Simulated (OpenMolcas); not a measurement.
**B₂H₃Cl: single-point calculation (part 1 of 2)**

System: B₂H₃Cl, SMILES BBCl.
Method: MP2/cc-pVDZ, RHF (OpenMolcas 26.06).

The geometry comes from this level: GFN2-xTB.

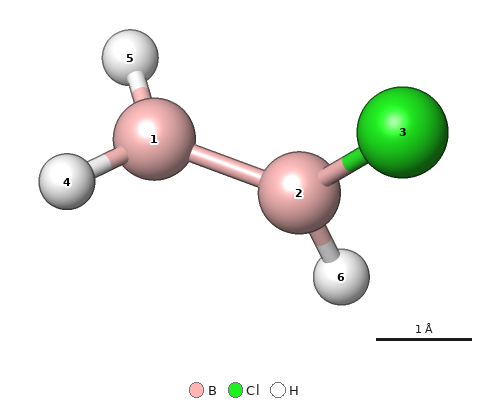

*The structure as given in the input (ball-and-stick view, seen at a tilt; atoms are numbered from 1 in the order of the input).*

### Input
```
* B2ClH3 MP2
&gateway
baslib=$CurrDir
basisset
B.cc-pVDZ....
B1 -0.299650 0.033340 -0.822200 angstrom
B2 0.363990 0.027360 0.678490 angstrom
End of Basis
basisset
Cl.cc-pVDZ....
Cl3 -0.413480 -0.642770 2.046250 angstrom
End of Basis
basisset
H.cc-pVDZ....
H4 -0.114810 -0.827100 -1.595300 angstrom
H5 -0.963570 0.916600 -1.211540 angstrom
H6 1.427530 0.492560 0.904300 angstrom
End of Basis
&seward
&scf
thresholds=1e-10 1e-07 1e-07 1e-05
prorbitals=1 2
&mbpt2
frozen=7
```

Command:
```bash
export MOLCAS_MEM=1860
pymolcas run.input > run.log
```

### What the program printed
```
--- Start Module: gateway ---

                                              &GATEWAY

                       available to each process: 1.9 GB of memory, 1 thread

 Basis Set     1 Label: B.CC-PVDZ....
 Basis set is read from library:.
 basistype.tbl is not found

 Basis Set     2 Label: CL.CC-PVDZ....
 Basis set is read from library:.
 basistype.tbl is not found

 Basis Set     3 Label: H.CC-PVDZ....
 Basis set is read from library:.
 basistype.tbl is not found

++    Symmetry information:
      ---------------------

                    Character Table for C1

                             E
                    a        1  x, y, xy, Rz, z, xz, Ry, yz, Rx, I
--

++    Basis set information:
      ----------------------

      Basis set label: B.CC-PVDZ.........

      Electronic valence basis set:
      ------------------
      Associated Effective Charge   5.000000 au
      Associated Actual Charge      5.000000 au
      Nuclear Model: Point charge

      Shell  nPrim  nBasis  Cartesian Spherical Contaminant
         s       9       3        X
         p       4       2        X
         d       1       1                 X

      Basis set label: CL.CC-PVDZ.........

      Electronic valence basis set:
      ------------------
      Associated Effective Charge  17.000000 au
      Associated Actual Charge     17.000000 au
      Nuclear Model: Point charge

      Shell  nPrim  nBasis  Cartesian Spherical Contaminant
         s      12       4        X
         p       8       3        X
         d       1       1                 X

      Basis set label: H.CC-PVDZ.........

      Electronic valence basis set:
      ------------------
      Associated Effective Charge   1.000000 au
      Associated Actual Charge      1.000000 au
      Nuclear Model: Point charge

      Shell  nPrim  nBasis  Cartesian Spherical Contaminant
         s       4       2        X
         p       1       1        X
--

++    Molecular structure info:
      -------------------------

                    ************************************************
                    **** Cartesian Coordinates / bohr, angstrom ****
                    ************************************************

     Center  Label                x              y              z                     x              y              z
        1      B1              -0.566256       0.063003      -1.553733             -0.299650       0.033340      -0.822200
        2      B2               0.687841       0.051703       1.282160              0.363990       0.027360       0.678490
        3      CL3             -0.781364      -1.214659       3.866852             -0.413480      -0.642770       2.046250
        4      H4              -0.216959      -1.562992      -3.014680             -0.114810      -0.827100      -1.595300
        5      H5              -1.820883       1.732123      -2.289479             -0.963570       0.916600      -1.211540
        6      H6               2.697641       0.930804       1.708879              1.427530       0.492560       0.904300

                    ***************************************
                    *    InterNuclear Distances / bohr    *
                    ***************************************

               1 B1            2 B2            3 CL3           4 H4            5 H5            6 H6
    1 B1       0.000000
    2 B2       3.100835        0.000000
    3 CL3      5.573279        3.231543        0.000000
    4 H4       2.213648        4.678541        6.913420        0.000000
    5 H5       2.213904        4.676977        6.903951        3.735810        0.000000
    6 H6       4.695822        2.234771        4.622048        6.084893        6.086546        0.000000

                    *******************************************
                    *    InterNuclear Distances / angstrom    *
                    *******************************************

               1 B1            2 B2            3 CL3           4 H4            5 H5            6 H6
    1 B1       0.000000
    2 B2       1.640891        0.000000
    3 CL3      2.949252        1.710059        0.000000
    4 H4       1.171412        2.475777        3.658424        0.000000
    5 H5       1.171548        2.474950        3.653413        1.976905        0.000000
    6 H6       2.484922        1.182590        2.445883        3.219987        3.220861        0.000000

                    **************************************
                    *    Valence Bond Angles / degree    *
                    **************************************
                          Atom centers                 Phi
                      4 H4       1 B1       5 H5       115.08
--

            Nuclear Potential Energy             68.76968697 au

--- Stop Module: gateway /rc=_RC_ALL_IS_WELL_ ---

--- Start Module: seward ---

                                              &SEWARD

                       available to each process: 1.9 GB of memory, 1 thread

               SEWARD will generate:
                  Multipole Moment integrals up to order  2
                  Kinetic Energy integrals
                  Nuclear Attraction integrals (point charge)
                  One-Electron Hamiltonian integrals
                  Velocity integrals
                  Orbital angular momentum around ( -0.4219  -0.6683   2.1430 )
                  Velocity quadrupole around ( -0.4219  -0.6683   2.1430 )
                  Two-Electron Repulsion integrals

                   Integrals are discarded if absolute value <: 1.00E-14
                   Integral cutoff threshold is set to       <: 1.00E-16

            Nuclear Potential Energy             68.76968697 au

      Basis set specifications :
      Symmetry species         a
      Basis functions           61

--- Stop Module: seward /rc=_RC_ALL_IS_WELL_ ---
--- Module seward spent 1 second ---

--- Start Module: scf ---

                                                &SCF

                       available to each process: 1.9 GB of memory, 1 thread

++    Input section:
      --------------

      Header of the integral files:

      Cartesian coordinates in angstrom:
      -----------------------------------------------------
      No.  Label        X            Y            Z
      -----------------------------------------------------
       1   B1        -0.29965000   0.03334000  -0.82220000
       2   B2         0.36399000   0.02736000   0.67849000
       3   CL3       -0.41348000  -0.64277000   2.04625000
       4   H4        -0.11481000  -0.82710000  -1.59530000
       5   H5        -0.96357000   0.91660000  -1.21154000
       6   H6         1.42753000   0.49256000   0.90430000
      -----------------------------------------------------
      Nuclear repulsion energy =   68.76968697
--

++    Orbital specifications:
      -----------------------

      Symmetry species               1
                                     a
      Frozen orbitals                0
      Occupied orbitals             15
      Secondary orbitals            46
      Deleted orbitals               0
      Total number of orbitals      61
      Number of basis functions     61
--

      Molecular charge                           0.000

++    Optimization specifications:
      ----------------------------

      SCF Algorithm: Conventional
      Minimized density differences are used
      Number of density matrices in core                 5
      Maximum number of NDDO SCF iterations            400
      Maximum number of HF SCF iterations              400
      Threshold for SCF energy change             1.00E-10
      Threshold for density matrix                1.00E-07
      Threshold for Fock matrix                   1.00E-07
      Threshold for linear dependence             1.00E-09
      Threshold at which DIIS is turned on        1.50E-01
      Maximum depth in the DIIS procedure                5
      Maximum depth in the BFGS Hessian update          30
      Threshold at which QNR/C2DIIS is turned on  7.50E-02
      Threshold for Norm(delta) (QNR/C2DIIS)      1.00E-05
      All orbitals punched on: SCFORB
--

      Input vectors read from INPORB
      Orbital file label: *Guess orbitals

++ Convergence information
                                   SCF        iterations: Energy and convergence statistics

Iter     Tot. SCF        One-elec.       Two-elec.     Energy      Max Dij or  Max Fij      DNorm      TNorm      AccCon     Time
         Energy          Energy          Energy        Change      Delta Norm                                                in Sec.
   1  -510.387960749  -835.332743271   256.175095552   0.00E+00    1.78E-01*   7.17E-02*    7.78E+00   1.11E+02   None         0.
   2  -510.590974848  -840.034431163   260.673769345  -2.03E-01*   1.22E-01*   4.22E-02*    2.71E+00   1.12E+02   EDIIS        0.
   3  -510.610095018  -839.184076580   259.804294592  -1.91E-02*   3.23E-02*   7.44E-03*    7.20E-01   1.12E+02   c2DIIS       0.
   4  -510.612796709  -839.348434846   259.965951167  -2.70E-03*   1.41E-02*   5.68E-03*    1.83E-01   1.12E+02   QNRc2DIIS    0.
   5  -510.613134316  -839.371029363   259.988208078  -3.38E-04*   8.21E-03*   1.34E-03*    4.14E-02   1.12E+02   QNRc2DIIS    0.
   6  -510.613196263  -839.367593866   259.984710633  -6.19E-05*   7.24E-04*   2.17E-04*    1.16E-02   1.12E+02   QNRc2DIIS    0.
   7  -510.613197511  -839.371145067   259.988260586  -1.25E-06*   4.56E-04*   9.31E-05*    2.27E-03   1.12E+02   QNRc2DIIS    0.
   8  -510.613197709  -839.370060929   259.987176250  -1.98E-07*   8.92E-05*   1.98E-05*    7.01E-04   1.12E+02   QNRc2DIIS    0.
   9  -510.613197718  -839.370789212   259.987904524  -9.02E-09*   3.72E-05*   8.46E-06*    2.02E-04   1.12E+02   QNRc2DIIS    0.
  10  -510.613197720  -839.370656728   259.987772039  -1.48E-09*   1.42E-05*   2.67E-06*    6.03E-05   1.12E+02   QNRc2DIIS    0.
  11  -510.613197720  -839.370645712   259.987761022  -1.69E-10*   4.77E-06    7.89E-07*    3.50E-05   1.12E+02   QNRc2DIIS    0.
  12  -510.613197720  -839.370645592   259.987760903  -2.03E-11    6.25E-07    1.21E-07*    2.17E-05   1.12E+02   QNRc2DIIS    0.
  13  -510.613197720  -839.370646027   259.987761337  -7.96E-13    1.35E-07    2.35E-08     3.05E-03   1.12E+02   QNRc2DIIS    0.

       Convergence after  13 Iterations
--

 *****************************************************************************************************************************
 *                                             SCF/KS-DFT Program, Final results                                             *
 *                                                       Final Results                                                       *
 *****************************************************************************************************************************

::    Total SCF energy                               -510.6131977200
      One-electron energy                            -839.3706460268
      Two-electron energy                             259.9877613371
      Nuclear repulsion energy                         68.7696869697
      Kinetic energy (interpolated)                   510.8828799742
      Virial theorem                                    0.9994721251
      Total spin, S(S+1)                                0.0000000000
      Total spin, S                                     0.0000000000
      Max non-diagonal density matrix element           0.0000000803
      Max non-diagonal Fock matrix element              0.0000000098

      All orbitals with orbital energies smaller than  E(LUMO)+0.5 are printed

++    Molecular orbitals:
      -------------------

      Title: SCF orbitals

      Molecular orbitals for symmetry species 1: a
```

Timing: the OpenMolcas run behind this (6 atoms in its input) took 3.3 s of wall time on one thread of Arm Neoverse V2. The host was shared, so the time is rough.
